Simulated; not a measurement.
## Molecular dynamics of SiH4ClO2F (part 1 of 3)

SiH4ClO2F, computed with RKS B3LYP-D4/def2-SVP.

It belongs to a series of runs on one base structure; here: dynamics from the highest image of the converged band.

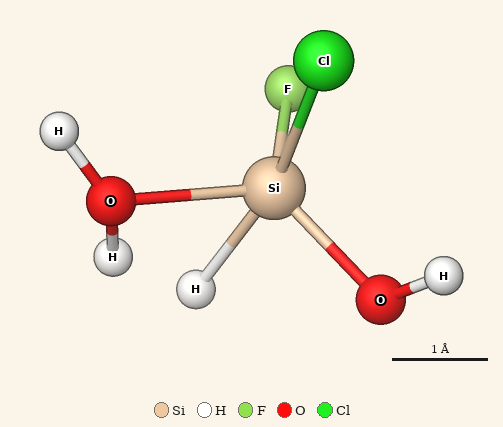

Figure 1. The structure as given in the input (ball-and-stick view, seen at an oblique angle). Bond lengths as drawn: Cl–Si 2.13 Å, F–Si 1.62 Å, H–O 0.97 to 1.15 Å, H–Si 1.68 Å and O–Si 1.65 to 1.82 Å.

### Input
```yaml
crystal:
  periodic: [false, false, false]
  atoms:
    - { symbol: Si, position_ang: [0.007502, -0.242026, -0.071572] }
    - { symbol: H, position_ang: [0.698703, 0.345219, 1.344623] }
    - { symbol: F, position_ang: [1.436817, -0.102505, -0.824471] }
    - { symbol: O, position_ang: [-1.055274, 1.015491, -0.027582] }
    - { symbol: H, position_ang: [-1.728328, 0.962878, -0.721581] }
    - { symbol: Cl, position_ang: [-0.957756, -1.466363, -1.527285] }
    - { symbol: O, position_ang: [-0.00653, -1.580207, 1.161798] }
    - { symbol: H, position_ang: [0.183363, -2.518845, 0.982571] }
    - { symbol: H, position_ang: [0.592704, -0.72724, 1.650601] }
basis:
  gaussian: { orbitals: def2-SVP }
hamiltonian:
  xc: b3lyp
  dispersion: d4
md:
  timestep: 0.5
  n_steps: 200
  ensemble: nve
  temperature: 100.0
  initial_velocities: maxwell_boltzmann
  seed: 10384
```

Run as:
```bash
dft run input.yaml --threads 2 --pin off --max-ram 3072MiB --backend cpu --events-out ev --progress --plain --runs-dir out
```

### Log
```
Engine: dft, x86_64-unknown-linux-gnu
Functional definition: B3LYP
  parameter a0 = 0.2
  parameter ax = 0.72
  parameter ac = 0.81
  exchange = (1 - a0 - ax)*slater_x + ax*b88_x + a0*exact_x
  correlation = (1 - ac)*vwn_rpa_c + ac*lyp_c
984 factors; integrals over basis functions are off by at most 3.1e-4 eV
mean field evaluation 1: about -27260.3341 eV, gradient 6.9e1 eV
mean field evaluation 2: about -27247.0651 eV, gradient 1.1e2 eV
mean field evaluation 4: about -27268.1551 eV, gradient 3.6e0 eV
mean field evaluation 8: about -27268.1830 eV, gradient 6.8e-2 eV
mean field -27268.18303374 eV, -1002.0872434516 hartree, gradient 2.8e-5 eV, S^2 0.000000; 0 other end points of the search recorded, 0 dependent functions left out
the calculation of the forces begins
reference -27268.18325264 eV, -1002.0872514959 hartree; 30, 30 occupied and 68, 68 virtual orbitals, 984 factors
md step     0: t =     0.00 fs  T =   100.0 K  F+E_penalty+E_count = -27268.50367223 eV  E_kin = 0.090482 eV  conserved = -27268.41319023 eV  (25 SCF iters)
these checks for a lower state are left out or cut short: starts, cluster_reference, orbital_swaps, neighbouring_geometries, increment
984 factors; integrals over basis functions are off by at most 3.1e-4 eV
mean field evaluation 16: about -27268.1752 eV, gradient 5.3e-1 eV
mean field -27268.18185288 eV, -1002.0872000559 hartree, gradient 1.7e-5 eV, S^2 0.000000; 0 other end points of the search recorded, 0 dependent functions left out
the calculation of the forces begins
reference -27268.18207180 eV, -1002.0872081012 hartree; 30, 30 occupied and 68, 68 virtual orbitals, 984 factors
md step     1: t =     0.50 fs  T =    98.7 K  F+E_penalty+E_count = -27268.50245696 eV  E_kin = 0.089284 eV  conserved = -27268.41317267 eV  (24 SCF iters)
[... from here on the SCF iterations and repeated set-up lines of each step are left out, up to the last step ...]
md step     2: t =     1.00 fs  T =    95.1 K  F+E_penalty+E_count = -27268.49912734 eV  E_kin = 0.086007 eV  conserved = -27268.41311992 eV  (24 SCF iters)
md step     3: t =     1.50 fs  T =    90.0 K  F+E_penalty+E_count = -27268.49452213 eV  E_kin = 0.081467 eV  conserved = -27268.41305478 eV  (24 SCF iters)
md step     4: t =     2.00 fs  T =    84.7 K  F+E_penalty+E_count = -27268.48967426 eV  E_kin = 0.076672 eV  conserved = -27268.41300242 eV  (23 SCF iters)
md step     5: t =     2.50 fs  T =    80.1 K  F+E_penalty+E_count = -27268.48541786 eV  E_kin = 0.072438 eV  conserved = -27268.41297951 eV  (23 SCF iters)
md step     6: t =     3.00 fs  T =    76.4 K  F+E_penalty+E_count = -27268.48212474 eV  E_kin = 0.069136 eV  conserved = -27268.41298840 eV  (24 SCF iters)
md step     7: t =     3.50 fs  T =    73.7 K  F+E_penalty+E_count = -27268.47966884 eV  E_kin = 0.066652 eV  conserved = -27268.41301657 eV  (23 SCF iters)
md step     8: t =     4.00 fs  T =    71.4 K  F+E_penalty+E_count = -27268.47762034 eV  E_kin = 0.064577 eV  conserved = -27268.41304323 eV  (24 SCF iters)
md step     9: t =     4.50 fs  T =    69.1 K  F+E_penalty+E_count = -27268.47557266 eV  E_kin = 0.062524 eV  conserved = -27268.41304862 eV  (23 SCF iters)
md step    10: t =     5.00 fs  T =    66.8 K  F+E_penalty+E_count = -27268.47344913 eV  E_kin = 0.060425 eV  conserved = -27268.41302416 eV  (24 SCF iters)
md step    11: t =     5.50 fs  T =    64.8 K  F+E_penalty+E_count = -27268.47163309 eV  E_kin = 0.058655 eV  conserved = -27268.41297804 eV  (24 SCF iters)
md step    12: t =     6.00 fs  T =    64.0 K  F+E_penalty+E_count = -27268.47083592 eV  E_kin = 0.057903 eV  conserved = -27268.41293335 eV  (23 SCF iters)
md step    13: t =     6.50 fs  T =    65.0 K  F+E_penalty+E_count = -27268.47174288 eV  E_kin = 0.058827 eV  conserved = -27268.41291575 eV  (24 SCF iters)
md step    14: t =     7.00 fs  T =    68.2 K  F+E_penalty+E_count = -27268.47461735 eV  E_kin = 0.061678 eV  conserved = -27268.41293889 eV  (24 SCF iters)
md step    15: t =     7.50 fs  T =    73.0 K  F+E_penalty+E_count = -27268.47909210 eV  E_kin = 0.066097 eV  conserved = -27268.41299520 eV  (24 SCF iters)
md step    16: t =     8.00 fs  T =    78.7 K  F+E_penalty+E_count = -27268.48428658 eV  E_kin = 0.071228 eV  conserved = -27268.41305902 eV  (24 SCF iters)
md step    17: t =     8.50 fs  T =    84.1 K  F+E_penalty+E_count = -27268.48920043 eV  E_kin = 0.076100 eV  conserved = -27268.41310076 eV  (24 SCF iters)
md step    18: t =     9.00 fs  T =    88.5 K  F+E_penalty+E_count = -27268.49317275 eV  E_kin = 0.080071 eV  conserved = -27268.41310129 eV  (27 SCF iters)
md step    19: t =     9.50 fs  T =    91.9 K  F+E_penalty+E_count = -27268.49618056 eV  E_kin = 0.083120 eV  conserved = -27268.41306014 eV  (27 SCF iters)
md step    20: t =    10.00 fs  T =    94.9 K  F+E_penalty+E_count = -27268.49885161 eV  E_kin = 0.085858 eV  conserved = -27268.41299376 eV  (27 SCF iters)
md step    21: t =    10.50 fs  T =    98.7 K  F+E_penalty+E_count = -27268.50221473 eV  E_kin = 0.089288 eV  conserved = -27268.41292673 eV  (27 SCF iters)
md step    22: t =    11.00 fs  T =   104.4 K  F+E_penalty+E_count = -27268.50731890 eV  E_kin = 0.094438 eV  conserved = -27268.41288127 eV  (27 SCF iters)
md step    23: t =    11.50 fs  T =   112.8 K  F+E_penalty+E_count = -27268.51488747 eV  E_kin = 0.102019 eV  conserved = -27268.41286853 eV  (26 SCF iters)
md step    24: t =    12.00 fs  T =   124.1 K  F+E_penalty+E_count = -27268.52514564 eV  E_kin = 0.112261 eV  conserved = -27268.41288480 eV  (27 SCF iters)
md step    25: t =    12.50 fs  T =   138.1 K  F+E_penalty+E_count = -27268.53788100 eV  E_kin = 0.124967 eV  conserved = -27268.41291399 eV  (26 SCF iters)
md step    26: t =    13.00 fs  T =   154.5 K  F+E_penalty+E_count = -27268.55269793 eV  E_kin = 0.139763 eV  conserved = -27268.41293539 eV  (26 SCF iters)
md step    27: t =    13.50 fs  T =   172.9 K  F+E_penalty+E_count = -27268.56934199 eV  E_kin = 0.156408 eV  conserved = -27268.41293420 eV  (25 SCF iters)
md step    28: t =    14.00 fs  T =   193.4 K  F+E_penalty+E_count = -27268.58793074 eV  E_kin = 0.175021 eV  conserved = -27268.41290991 eV  (26 SCF iters)
md step    29: t =    14.50 fs  T =   216.7 K  F+E_penalty+E_count = -27268.60895804 eV  E_kin = 0.196079 eV  conserved = -27268.41287880 eV  (26 SCF iters)
md step    30: t =    15.00 fs  T =   243.3 K  F+E_penalty+E_count = -27268.63303915 eV  E_kin = 0.220172 eV  conserved = -27268.41286684 eV  (25 SCF iters, 3 dispersion substeps)
md step    31: t =    15.50 fs  T =   273.7 K  F+E_penalty+E_count = -27268.66050809 eV  E_kin = 0.247613 eV  conserved = -27268.41289532 eV  (26 SCF iters, 3 dispersion substeps)
md step    32: t =    16.00 fs  T =   307.4 K  F+E_penalty+E_count = -27268.69108328 eV  E_kin = 0.278115 eV  conserved = -27268.41296855 eV  (26 SCF iters, 3 dispersion substeps)
md step    33: t =    16.50 fs  T =   343.4 K  F+E_penalty+E_count = -27268.72379121 eV  E_kin = 0.310719 eV  conserved = -27268.41307200 eV  (27 SCF iters, 3 dispersion substeps)
md step    34: t =    17.00 fs  T =   380.2 K  F+E_penalty+E_count = -27268.75717886 eV  E_kin = 0.343996 eV  conserved = -27268.41318315 eV  (27 SCF iters, 3 dispersion substeps)
md step    35: t =    17.50 fs  T =   416.0 K  F+E_penalty+E_count = -27268.78966431 eV  E_kin = 0.376380 eV  conserved = -27268.41328427 eV  (27 SCF iters, 3 dispersion substeps)
md step    36: t =    18.00 fs  T =   449.2 K  F+E_penalty+E_count = -27268.81982732 eV  E_kin = 0.406458 eV  conserved = -27268.41336884 eV  (27 SCF iters, 3 dispersion substeps)
md step    37: t =    18.50 fs  T =   478.7 K  F+E_penalty+E_count = -27268.84653806 eV  E_kin = 0.433100 eV  conserved = -27268.41343794 eV  (27 SCF iters, 3 dispersion substeps)
md step    38: t =    19.00 fs  T =   503.4 K  F+E_penalty+E_count = -27268.86896126 eV  E_kin = 0.455468 eV  conserved = -27268.41349356 eV  (27 SCF iters, 3 dispersion substeps)
md step    39: t =    19.50 fs  T =   522.8 K  F+E_penalty+E_count = -27268.88653398 eV  E_kin = 0.473001 eV  conserved = -27268.41353274 eV  (25 SCF iters, 3 dispersion substeps)
md step    40: t =    20.00 fs  T =   536.5 K  F+E_penalty+E_count = -27268.89899763 eV  E_kin = 0.485451 eV  conserved = -27268.41354667 eV  (26 SCF iters, 3 dispersion substeps)
md step    41: t =    20.50 fs  T =   544.8 K  F+E_penalty+E_count = -27268.90649871 eV  E_kin = 0.492974 eV  conserved = -27268.41352469 eV  (27 SCF iters, 3 dispersion substeps)
md step    42: t =    21.00 fs  T =   548.5 K  F+E_penalty+E_count = -27268.90972207 eV  E_kin = 0.496263 eV  conserved = -27268.41345893 eV  (25 SCF iters, 3 dispersion substeps)
md step    43: t =    21.50 fs  T =   548.9 K  F+E_penalty+E_count = -27268.91000350 eV  E_kin = 0.496659 eV  conserved = -27268.41334441 eV  (26 SCF iters, 3 dispersion substeps)
md step    44: t =    22.00 fs  T =   548.4 K  F+E_penalty+E_count = -27268.90936631 eV  E_kin = 0.496175 eV  conserved = -27268.41319092 eV  (26 SCF iters, 3 dispersion substeps)
md step    45: t =    22.50 fs  T =   549.7 K  F+E_penalty+E_count = -27268.91036229 eV  E_kin = 0.497338 eV  conserved = -27268.41302459 eV  (27 SCF iters, 3 dispersion substeps)
md step    46: t =    23.00 fs  T =   555.7 K  F+E_penalty+E_count = -27268.91565451 eV  E_kin = 0.502767 eV  conserved = -27268.41288759 eV  (27 SCF iters, 3 dispersion substeps)
md step    47: t =    23.50 fs  T =   568.7 K  F+E_penalty+E_count = -27268.92736902 eV  E_kin = 0.514544 eV  conserved = -27268.41282522 eV  (27 SCF iters, 3 dispersion substeps)
md step    48: t =    24.00 fs  T =   589.7 K  F+E_penalty+E_count = -27268.94641206 eV  E_kin = 0.533547 eV  conserved = -27268.41286551 eV  (26 SCF iters, 3 dispersion substeps)
md step    49: t =    24.50 fs  T =   617.9 K  F+E_penalty+E_count = -27268.97205905 eV  E_kin = 0.559058 eV  conserved = -27268.41300102 eV  (26 SCF iters, 3 dispersion substeps)
md step    50: t =    25.00 fs  T =   650.8 K  F+E_penalty+E_count = -27269.00207674 eV  E_kin = 0.588887 eV  conserved = -27268.41318971 eV  (26 SCF iters, 3 dispersion substeps)
md step    51: t =    25.50 fs  T =   685.2 K  F+E_penalty+E_count = -27269.03338454 eV  E_kin = 0.620013 eV  conserved = -27268.41337157 eV  (26 SCF iters, 3 dispersion substeps)
md step    52: t =    26.00 fs  T =   717.8 K  F+E_penalty+E_count = -27269.06297469 eV  E_kin = 0.649476 eV  conserved = -27268.41349901 eV  (26 SCF iters, 3 dispersion substeps)
md step    53: t =    26.50 fs  T =   746.1 K  F+E_penalty+E_count = -27269.08865268 eV  E_kin = 0.675097 eV  conserved = -27268.41355603 eV  (27 SCF iters, 3 dispersion substeps)
md step    54: t =    27.00 fs  T =   768.9 K  F+E_penalty+E_count = -27269.10930374 eV  E_kin = 0.695746 eV  conserved = -27268.41355742 eV  (26 SCF iters, 3 dispersion substeps)
md step    55: t =    27.50 fs  T =   786.0 K  F+E_penalty+E_count = -27269.12469522 eV  E_kin = 0.711164 eV  conserved = -27268.41353121 eV  (27 SCF iters, 3 dispersion substeps)
md step    56: t =    28.00 fs  T =   797.5 K  F+E_penalty+E_count = -27269.13507232 eV  E_kin = 0.721575 eV  conserved = -27268.41349722 eV  (27 SCF iters, 3 dispersion substeps)
md step    57: t =    28.50 fs  T =   803.9 K  F+E_penalty+E_count = -27269.14084101 eV  E_kin = 0.727379 eV  conserved = -27268.41346244 eV  (27 SCF iters, 3 dispersion substeps)
md step    58: t =    29.00 fs  T =   805.7 K  F+E_penalty+E_count = -27269.14245807 eV  E_kin = 0.729035 eV  conserved = -27268.41342333 eV  (27 SCF iters, 3 dispersion substeps)
md step    59: t =    29.50 fs  T =   803.6 K  F+E_penalty+E_count = -27269.14049064 eV  E_kin = 0.727119 eV  conserved = -27268.41337174 eV  (26 SCF iters, 3 dispersion substeps)
md step    60: t =    30.00 fs  T =   798.4 K  F+E_penalty+E_count = -27269.13573654 eV  E_kin = 0.722435 eV  conserved = -27268.41330164 eV  (26 SCF iters, 3 dispersion substeps)
md step    61: t =    30.50 fs  T =   791.4 K  F+E_penalty+E_count = -27269.12931267 eV  E_kin = 0.716100 eV  conserved = -27268.41321223 eV  (27 SCF iters, 3 dispersion substeps)
md step    62: t =    31.00 fs  T =   784.2 K  F+E_penalty+E_count = -27269.12265588 eV  E_kin = 0.709545 eV  conserved = -27268.41311095 eV  (26 SCF iters, 3 dispersion substeps)
md step    63: t =    31.50 fs  T =   778.5 K  F+E_penalty+E_count = -27269.11738536 eV  E_kin = 0.704369 eV  conserved = -27268.41301664 eV  (26 SCF iters, 3 dispersion substeps)
md step    64: t =    32.00 fs  T =   775.9 K  F+E_penalty+E_count = -27269.11499074 eV  E_kin = 0.702034 eV  conserved = -27268.41295711 eV  (27 SCF iters, 3 dispersion substeps)
md step    65: t =    32.50 fs  T =   777.4 K  F+E_penalty+E_count = -27269.11639351 eV  E_kin = 0.703435 eV  conserved = -27268.41295820 eV  (27 SCF iters, 3 dispersion substeps)
md step    66: t =    33.00 fs  T =   783.1 K  F+E_penalty+E_count = -27269.12155334 eV  E_kin = 0.708524 eV  conserved = -27268.41302907 eV  (27 SCF iters, 3 dispersion substeps)
md step    67: t =    33.50 fs  T =   791.5 K  F+E_penalty+E_count = -27269.12934823 eV  E_kin = 0.716196 eV  conserved = -27268.41315199 eV  (27 SCF iters, 3 dispersion substeps)
md step    68: t =    34.00 fs  T =   800.8 K  F+E_penalty+E_count = -27269.13786289 eV  E_kin = 0.724575 eV  conserved = -27268.41328782 eV  (27 SCF iters, 3 dispersion substeps)
md step    69: t =    34.50 fs  T =   808.6 K  F+E_penalty+E_count = -27269.14499398 eV  E_kin = 0.731599 eV  conserved = -27268.41339492 eV  (27 SCF iters, 3 dispersion substeps)
md step    70: t =    35.00 fs  T =   813.0 K  F+E_penalty+E_count = -27269.14909847 eV  E_kin = 0.735651 eV  conserved = -27268.41344794 eV  (27 SCF iters, 3 dispersion substeps)
md step    71: t =    35.50 fs  T =   813.4 K  F+E_penalty+E_count = -27269.14941275 eV  E_kin = 0.735973 eV  conserved = -27268.41343999 eV  (27 SCF iters, 3 dispersion substeps)
md step    72: t =    36.00 fs  T =   809.9 K  F+E_penalty+E_count = -27269.14616203 eV  E_kin = 0.732783 eV  conserved = -27268.41337889 eV  (27 SCF iters, 3 dispersion substeps)
md step    73: t =    36.50 fs  T =   803.6 K  F+E_penalty+E_count = -27269.14043430 eV  E_kin = 0.727155 eV  conserved = -27268.41327886 eV  (27 SCF iters, 3 dispersion substeps)
md step    74: t =    37.00 fs  T =   796.6 K  F+E_penalty+E_count = -27269.13393515 eV  E_kin = 0.720775 eV  conserved = -27268.41316060 eV  (27 SCF iters, 3 dispersion substeps)
md step    75: t =    37.50 fs  T =   790.9 K  F+E_penalty+E_count = -27269.12864259 eV  E_kin = 0.715590 eV  conserved = -27268.41305284 eV  (27 SCF iters, 3 dispersion substeps)
md step    76: t =    38.00 fs  T =   788.4 K  F+E_penalty+E_count = -27269.12633874 eV  E_kin = 0.713349 eV  conserved = -27268.41299023 eV  (26 SCF iters, 3 dispersion substeps)
md step    77: t =    38.50 fs  T =   790.3 K  F+E_penalty+E_count = -27269.12807489 eV  E_kin = 0.715075 eV  conserved = -27268.41299957 eV  (27 SCF iters, 3 dispersion substeps)
md step    78: t =    39.00 fs  T =   796.5 K  F+E_penalty+E_count = -27269.13377268 eV  E_kin = 0.720689 eV  conserved = -27268.41308387 eV  (27 SCF iters, 3 dispersion substeps)
md step    79: t =    39.50 fs  T =   805.6 K  F+E_penalty+E_count = -27269.14218133 eV  E_kin = 0.728962 eV  conserved = -27268.41321940 eV  (27 SCF iters, 3 dispersion substeps)
md step    80: t =    40.00 fs  T =   815.5 K  F+E_penalty+E_count = -27269.15123434 eV  E_kin = 0.737866 eV  conserved = -27268.41336791 eV  (27 SCF iters, 3 dispersion substeps)
md step    81: t =    40.50 fs  T =   823.5 K  F+E_penalty+E_count = -27269.15861996 eV  E_kin = 0.745123 eV  conserved = -27268.41349683 eV  (27 SCF iters, 3 dispersion substeps)
md step    82: t =    41.00 fs  T =   827.4 K  F+E_penalty+E_count = -27269.16227857 eV  E_kin = 0.748689 eV  conserved = -27268.41358977 eV  (27 SCF iters, 3 dispersion substeps)
md step    83: t =    41.50 fs  T =   825.6 K  F+E_penalty+E_count = -27269.16066410 eV  E_kin = 0.747020 eV  conserved = -27268.41364425 eV  (27 SCF iters, 3 dispersion substeps)
md step    84: t =    42.00 fs  T =   816.9 K  F+E_penalty+E_count = -27269.15281563 eV  E_kin = 0.739157 eV  conserved = -27268.41365880 eV  (26 SCF iters, 3 dispersion substeps)
md step    85: t =    42.50 fs  T =   801.0 K  F+E_penalty+E_count = -27269.13841300 eV  E_kin = 0.724789 eV  conserved = -27268.41362412 eV  (26 SCF iters, 3 dispersion substeps)
md step    86: t =    43.00 fs  T =   778.5 K  F+E_penalty+E_count = -27269.11792522 eV  E_kin = 0.704395 eV  conserved = -27268.41353002 eV  (25 SCF iters, 3 dispersion substeps)
md step    87: t =    43.50 fs  T =   750.9 K  F+E_penalty+E_count = -27269.09277710 eV  E_kin = 0.679401 eV  conserved = -27268.41337565 eV  (26 SCF iters, 3 dispersion substeps)
md step    88: t =    44.00 fs  T =   720.8 K  F+E_penalty+E_count = -27269.06536489 eV  E_kin = 0.652189 eV  conserved = -27268.41317562 eV  (27 SCF iters, 3 dispersion substeps)
md step    89: t =    44.50 fs  T =   691.7 K  F+E_penalty+E_count = -27269.03880089 eV  E_kin = 0.625837 eV  conserved = -27268.41296352 eV  (26 SCF iters, 3 dispersion substeps)
```

The B3LYP-D4/def2-SVP dynamics run behind this (9 atoms in its input) took 9.3 min of wall time on 2 threads of AMD EPYC 7R43 (Zen 3), with a peak memory of 0.22 GiB. The host was shared, so the time is rough. The program was a development build.
